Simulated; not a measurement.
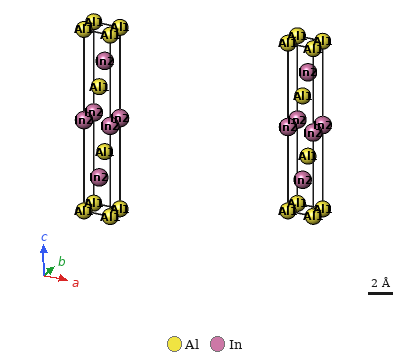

Two geometries of a crystal of AlIn (built on the CuPt (L1_1)_166 type) (coarse preliminary run), drawn at one scale. One is the start of a relaxation, the other its converged end. A spheres-only model of the conventional cell (3 times the calculation's cell), seen slightly off an axis. Lengths and directions refer to the drawn axes.

Method: DFT PBE, scalar-relativistic, plane waves, PAW. Settings: plane-wave cutoff 420 eV; k-point mesh 6 × 6 × 6; occupations gaussian; smearing width 0.1 eV; no spin polarisation; cell and atoms relaxed; force threshold 0.04 eV/Å; at most 70 steps.

Question: Which geometry has the lower energy?

Answer: The left one is the relaxed one. Case: CuPt (L1_1) type (R-3m, No. 166). After 6 accepted moves (8 points after the start) the energy has fallen by 94.3 meV per atom. All forces vanish by symmetry, so only the cell relaxes. Pressure: 10.81 GPa at the start and 0.00 GPa at the end. The line search rejected the trial step at point 6 of the run. The SCF was repeated once at an unchanged geometry on a basis and grid sized afresh for the cell, which shifted the energy by 1.2 meV per atom at most. No atom moves by more than 0.005 Å relative to the cell. The drawn cell changes as follows: a = b 3.022 → 3.136 Å (+3.8 %), c 14.440 → 15.622 Å (+8.2 %); the volume changes by +16.5 %. Some distances before and after: Al1–In2 2.973 → 3.171 Å, In2–In2 3.022 → 3.136 Å. The space group stays R-3m (No. 166).

Time and hardware: the PBE cell relaxation behind this (2 atoms in its input) took 20 s of wall time on one thread of Intel Xeon Platinum 8259CL (Skylake/Cascade Lake), with a peak memory of 0.37 GiB. Command: `dft run input.yaml --threads 1 --pin off --max-ram 2560MiB --backend cpu --events-out ev --progress --plain --runs-dir out`. The host was shared, and the program was a development build.
